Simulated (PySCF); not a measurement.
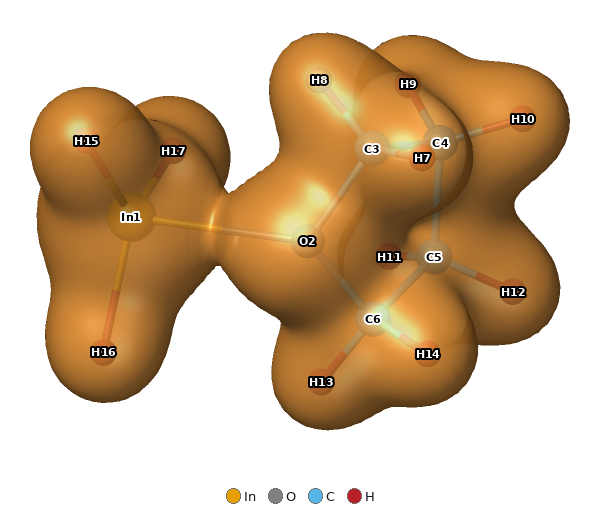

Figure. C4H11InO (SMILES [H][In]([H])([H])<-[O]1CCCC1). Isosurface of the electron density at 0.2 e/Å³ (orange), seen at a tilt.

Geometry: PBE0-D3(BJ)/def2-SVP; core potentials replace the inner electrons of In.

Method: CAM-B3LYP/def2-SVPD, SCF density, gas phase, scalar-relativistic core potentials on the heavy atoms in PySCF.

```tsv
atom	x (Å)	y (Å)	z (Å)
In	0.2768	0.4093	-2.5372
O	0.5209	0.7511	-0.1979
C	1.2151	-0.2521	0.5387
C	0.1276	-1.1493	1.1395
C	-1.1511	-0.2907	1.0569
C	-0.6454	1.0596	0.5590
H	1.8147	0.2427	1.3229
H	1.8999	-0.7637	-0.1511
H	0.0140	-2.0738	0.5571
H	0.3776	-1.4354	2.1709
H	-1.8553	-0.7206	0.3306
H	-1.6733	-0.2025	2.0197
H	-1.3401	1.6007	-0.0970
H	-0.3575	1.7228	1.3947
H	1.9715	0.4562	-2.9169
H	-0.7398	1.7992	-2.7816
H	-0.4840	-1.1541	-2.3479
```

How is the density connected at this value?

At this value the surface is in one piece. It bridges the sampled C–O (1.42 Å), C–C (1.53 Å), In–O (2.38 Å) and C–H (1.10 Å) contacts, where the density stays above the isovalue. On the grid the lowest density along these lines, outside the cores, is 1.7 e/Å³ (C–O, 1.42 Å), 1.7 e/Å³ (C–C, 1.53 Å), 0.28 e/Å³ (In–O, 2.38 Å) and 1.9 e/Å³ (C–H, 1.10 Å).

Run time: the TDDFT CAM-B3LYP/def2-SVPD run behind this (17 atoms in its input) took 66 s of wall time on one thread of Arm Neoverse V1, with a peak memory of 1.2 GiB. The host was shared, so the time is rough.
